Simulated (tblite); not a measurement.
Geometry relaxation, with input and output: C$_{2}$H$_{4}$F$_{2}$

- system: C$_{2}$H$_{4}$F$_{2}$ (1,1-difluoroethane), SMILES CC(F)F
- method: GFN2-xTB geometry optimisation, gas phase (tblite 0.8.0)

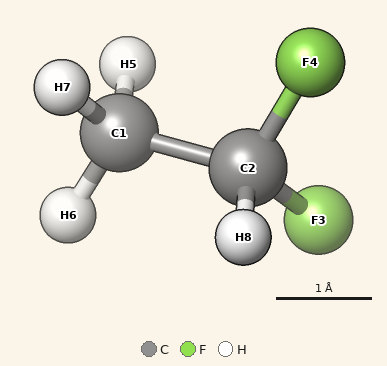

Fig. 1: The structure as given in the input (ball-and-stick view, seen at a tilt; atoms are numbered from 1 in the order of the input).

Results in brief:

| quantity | value |
| --- | --- |
| outcome | converged |
| total energy | −429.6546 eV |
| hardware | 1 CPU thread, shared host |
| peak memory | 0.18 GiB |

Input:
```
{"job": {"kind": "relax", "xc": "GFN2-xTB", "basis": "xTB"}, "charge": 0, "multiplicity": 1}
C     -0.752900    -0.156400     0.011700
C      0.712100     0.139600     0.060900
F      1.394200    -0.768800    -0.688000
F      0.960800     1.365300    -0.469100
H     -1.115900    -0.113200    -1.015200
H     -0.982200    -1.154300     0.396400
H     -1.323600     0.589900     0.584500
H      1.116500     0.107400     1.094200
```

The first line tells a small driver script what to run in tblite; the rest is the geometry in Å.

Command:
```bash
OMP_NUM_THREADS=1 python <driver script> task.json out
```

The program's output:
```
step      E/eV     max force
  0    -429.62882    1.164
  1    -429.64596    0.305
  2    -429.65092    0.217
  3    -429.65394    0.101
  4    -429.65433    0.052
  5    -429.65445    0.022
  6    -429.65450    0.024
  7    -429.65454    0.020
  8    -429.65457    0.015
  9    -429.65458    0.011
 10    -429.65460    0.010
 11    -429.65461    0.012
 12    -429.65461    0.009
```

Trajectory as extended XYZ (Å, eV, eV/Å), 13 frames, from step=0 to step=12:
```
8
Properties=species:S:1:pos:R:3:forces:R:3 step=0 energy=-429.62882
C    -0.7529   -0.1564    0.0117   -1.1620  -0.0060   0.0720
C     0.7121    0.1396    0.0609    0.1430  -0.1090   0.2070
F     1.3942   -0.7688   -0.6880    0.0870   0.2220   0.0820
F     0.9608    1.3653   -0.4691    0.1550  -0.1780   0.0740
H    -1.1159   -0.1132   -1.0152    0.1420   0.0160  -0.0510
H    -0.9822   -1.1543    0.3964    0.2210   0.2240   0.0240
H    -1.3236    0.5899    0.5845    0.3270  -0.2620  -0.0960
H     1.1165    0.1074    1.0942    0.0860   0.0920  -0.3110
8
Properties=species:S:1:pos:R:3:forces:R:3 step=1 energy=-429.64596
C    -0.7695   -0.1565    0.0127   -0.2190  -0.0300  -0.0680
C     0.7142    0.1380    0.0639   -0.2890  -0.0960   0.0100
F     1.3954   -0.7657   -0.6868    0.0670   0.1540   0.0660
F     0.9630    1.3628   -0.4681    0.1270  -0.1500   0.0770
H    -1.1139   -0.1130   -1.0159    0.0420   0.0180  -0.1370
H    -0.9790   -1.1511    0.3968    0.0980   0.0380   0.0830
H    -1.3189    0.5861    0.5831    0.0580  -0.0020   0.0940
H     1.1178    0.1087    1.0898    0.1170   0.0680  -0.1260
8
Properties=species:S:1:pos:R:3:forces:R:3 step=2 energy=-429.65092
C    -0.7765   -0.1570    0.0116    0.0230  -0.0170  -0.0890
C     0.7093    0.1360    0.0646   -0.2120  -0.0450  -0.0130
F     1.3969   -0.7623   -0.6854    0.0340   0.0880   0.0440
F     0.9657    1.3596   -0.4665    0.0750  -0.1060   0.0610
H    -1.1128   -0.1126   -1.0185   -0.0060   0.0130  -0.1400
H    -0.9767   -1.1498    0.3984    0.0380  -0.0320   0.0880
H    -1.3170    0.5854    0.5846   -0.0250   0.0560   0.1200
H     1.1201    0.1102    1.0867    0.0720   0.0420  -0.0710
8
Properties=species:S:1:pos:R:3:forces:R:3 step=3 energy=-429.65394
C    -0.7817   -0.1577    0.0091    0.0870   0.0080  -0.0400
C     0.7023    0.1338    0.0651   -0.0260   0.0070  -0.0140
F     1.3985   -0.7581   -0.6835    0.0030   0.0020   0.0090
F     0.9691    1.3551   -0.4641    0.0170  -0.0200   0.0260
H    -1.1121   -0.1121   -1.0234   -0.0370   0.0030  -0.0940
H    -0.9742   -1.1496    0.4014   -0.0070  -0.0420   0.0560
H    -1.3161    0.5859    0.5881   -0.0440   0.0310   0.0690
H     1.1232    0.1121    1.0828    0.0070   0.0100  -0.0120
8
Properties=species:S:1:pos:R:3:forces:R:3 step=4 energy=-429.65433
C    -0.7818   -0.1577    0.0081    0.0290   0.0050  -0.0200
C     0.7010    0.1335    0.0651    0.0210   0.0100  -0.0090
F     1.3989   -0.7573   -0.6830    0.0010  -0.0160  -0.0010
F     0.9700    1.3541   -0.4632    0.0090   0.0110   0.0110
H    -1.1125   -0.1119   -1.0256   -0.0270  -0.0010  -0.0440
H    -0.9738   -1.1501    0.4027   -0.0050  -0.0090   0.0300
H    -1.3164    0.5863    0.5896   -0.0220  -0.0030   0.0290
H     1.1238    0.1126    1.0818   -0.0060   0.0020   0.0030
8
Properties=species:S:1:pos:R:3:forces:R:3 step=5 energy=-429.65445
C    -0.7815   -0.1576    0.0075   -0.0070   0.0030  -0.0100
C     0.7011    0.1336    0.0649    0.0200   0.0050  -0.0070
F     1.3990   -0.7574   -0.6829    0.0030  -0.0160  -0.0030
F     0.9704    1.3540   -0.4628    0.0110   0.0180   0.0050
H    -1.1131   -0.1119   -1.0269   -0.0160  -0.0030  -0.0100
H    -0.9738   -1.1503    0.4036    0.0010   0.0130   0.0140
H    -1.3169    0.5862    0.5905   -0.0050  -0.0210   0.0060
H     1.1238    0.1128    1.0816   -0.0060   0.0000   0.0060
8
Properties=species:S:1:pos:R:3:forces:R:3 step=6 energy=-429.65450
C    -0.7814   -0.1575    0.0071   -0.0150   0.0010  -0.0050
C     0.7015    0.1337    0.0647    0.0080   0.0020  -0.0060
F     1.3991   -0.7578   -0.6830    0.0030  -0.0090  -0.0010
F     0.9708    1.3544   -0.4626    0.0130   0.0140   0.0020
H    -1.1136   -0.1120   -1.0277   -0.0090  -0.0030   0.0060
H    -0.9738   -1.1502    0.4042    0.0040   0.0200   0.0040
H    -1.3172    0.5859    0.5909    0.0020  -0.0240  -0.0040
H     1.1237    0.1128    1.0817   -0.0060  -0.0010   0.0030
8
Properties=species:S:1:pos:R:3:forces:R:3 step=7 energy=-429.65454
C    -0.7815   -0.1574    0.0066   -0.0090   0.0010  -0.0010
C     0.7019    0.1339    0.0644   -0.0040   0.0000  -0.0030
F     1.3992   -0.7583   -0.6830    0.0010   0.0010   0.0010
F     0.9714    1.3549   -0.4623    0.0130   0.0040   0.0010
H    -1.1143   -0.1121   -1.0282   -0.0050  -0.0040   0.0160
H    -0.9737   -1.1496    0.4049    0.0070   0.0170  -0.0030
H    -1.3175    0.5851    0.5913    0.0040  -0.0170  -0.0090
H     1.1235    0.1129    1.0818   -0.0070  -0.0020  -0.0020
8
Properties=species:S:1:pos:R:3:forces:R:3 step=8 energy=-429.65457
C    -0.7816   -0.1573    0.0062    0.0010   0.0010   0.0010
C     0.7020    0.1340    0.0641   -0.0080   0.0010  -0.0010
F     1.3993   -0.7585   -0.6830    0.0000   0.0060   0.0020
F     0.9720    1.3553   -0.4621    0.0120  -0.0040   0.0010
H    -1.1149   -0.1122   -1.0283   -0.0050  -0.0040   0.0140
H    -0.9735   -1.1491    0.4053    0.0070   0.0080  -0.0040
H    -1.3176    0.5843    0.5915    0.0010  -0.0060  -0.0070
H     1.1232    0.1128    1.0818   -0.0070  -0.0020  -0.0050
8
Properties=species:S:1:pos:R:3:forces:R:3 step=9 energy=-429.65458
C    -0.7816   -0.1572    0.0060    0.0060   0.0020   0.0020
C     0.7020    0.1341    0.0639   -0.0060   0.0020   0.0000
F     1.3994   -0.7586   -0.6829   -0.0010   0.0070   0.0020
F     0.9727    1.3554   -0.4619    0.0090  -0.0060   0.0000
H    -1.1154   -0.1124   -1.0282   -0.0050  -0.0030   0.0070
H    -0.9732   -1.1486    0.4055    0.0070  -0.0020  -0.0030
H    -1.3177    0.5838    0.5914   -0.0030   0.0040  -0.0030
H     1.1229    0.1128    1.0817   -0.0070  -0.0030  -0.0040
8
Properties=species:S:1:pos:R:3:forces:R:3 step=10 energy=-429.65460
C    -0.7815   -0.1571    0.0059    0.0050   0.0010   0.0020
C     0.7019    0.1342    0.0638   -0.0010   0.0020   0.0000
F     1.3994   -0.7585   -0.6829   -0.0010   0.0050   0.0000
F     0.9732    1.3554   -0.4618    0.0070  -0.0040  -0.0010
H    -1.1158   -0.1125   -1.0280   -0.0050  -0.0030   0.0000
H    -0.9729   -1.1483    0.4055    0.0060  -0.0080  -0.0020
H    -1.3178    0.5835    0.5914   -0.0050   0.0090   0.0010
H     1.1225    0.1127    1.0816   -0.0060  -0.0030  -0.0010
8
Properties=species:S:1:pos:R:3:forces:R:3 step=11 energy=-429.65461
C    -0.7814   -0.1570    0.0059    0.0000   0.0010   0.0020
C     0.7018    0.1343    0.0636    0.0030   0.0020   0.0000
F     1.3994   -0.7583   -0.6828    0.0000   0.0010  -0.0020
F     0.9739    1.3554   -0.4618    0.0040  -0.0010  -0.0020
H    -1.1162   -0.1127   -1.0277   -0.0050  -0.0020  -0.0040
H    -0.9725   -1.1482    0.4055    0.0060  -0.0100   0.0000
H    -1.3180    0.5833    0.5913   -0.0040   0.0110   0.0020
H     1.1221    0.1126    1.0814   -0.0040  -0.0020   0.0040
8
Properties=species:S:1:pos:R:3:forces:R:3 step=12 energy=-429.65461
C    -0.7813   -0.1569    0.0059   -0.0050   0.0000   0.0010
C     0.7017    0.1345    0.0635    0.0050   0.0010   0.0000
F     1.3994   -0.7581   -0.6828    0.0000  -0.0020  -0.0030
F     0.9746    1.3553   -0.4617    0.0010   0.0030  -0.0020
H    -1.1167   -0.1130   -1.0275   -0.0030  -0.0010  -0.0050
H    -0.9720   -1.1483    0.4055    0.0050  -0.0080   0.0010
H    -1.3182    0.5834    0.5912   -0.0020   0.0080   0.0020
H     1.1216    0.1124    1.0814   -0.0010  -0.0010   0.0060
```

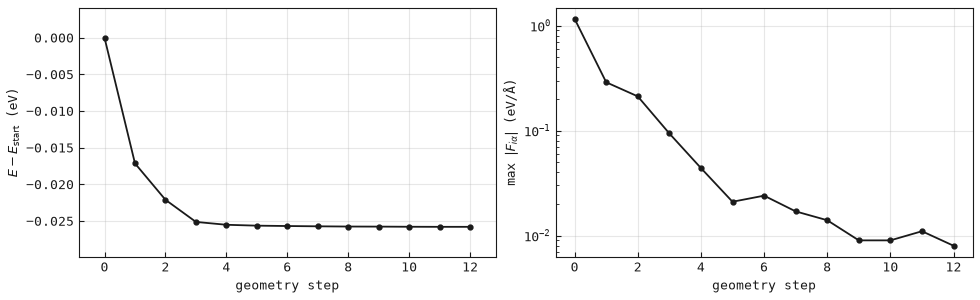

Fig. 2: Progress of the relaxation, step by step (steps are counted from 0).

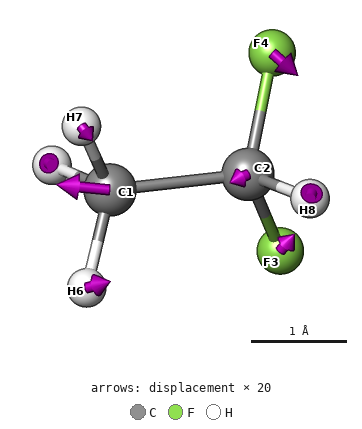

Fig. 3: The starting structure with the displacements as pink arrows, magnified 20 times (ball-and-stick view, seen at a tilt). The two geometries are laid on each other by the best rigid fit. The atom that moves furthest after the best rigid fit is C1 (0.029 Å). By element the largest moves are C 0.029 Å, F 0.019 Å, H 0.015 Å. Distances before and after: C1–C2 1.495 → 1.512 Å, C1–H7 1.100 → 1.086 Å, C2–H8 1.110 → 1.101 Å. Among the angles that change: C2–C1–H6 112.0° → 109.5°, H5–C1–H6 107.3° → 109.4°. After 12 geometry steps the energy has fallen by 0.026 eV. Largest force component: 1.2 eV/Å at the start, 0.008 eV/Å at the end. (Atoms are counted from 1 in the order of the input.)
